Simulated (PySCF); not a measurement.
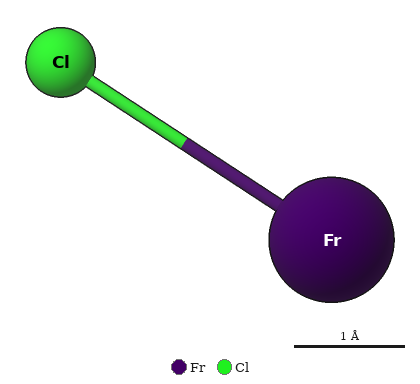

A diatomic species, drawn at its PW91/cc-pVTZ-DK/X2C bond length. Charge 0, singlet. Program: PySCF 2.14.0; spin-free X2C-1e, Gaussian nucleus.

Give the equilibrium distance, the harmonic wavenumber and the dissociation energy to ground-configuration atoms with CCSD/cc-pVTZ-DK/X2C; HF/cc-pVTZ-DK/X2C; PW91/cc-pVTZ-DK/X2C.

The species is FrCl.

| level | r_e (Å) | ω_e (cm⁻¹) | D_e (eV) |
| --- | --- | --- | --- |
| CCSD/cc-pVTZ-DK/X2C | 2.995 | 200 | 4.05 |
| HF/cc-pVTZ-DK/X2C | 3.075 | 188 | 3.21 |
| PW91/cc-pVTZ-DK/X2C | 2.965 | 201 | 4.31 |
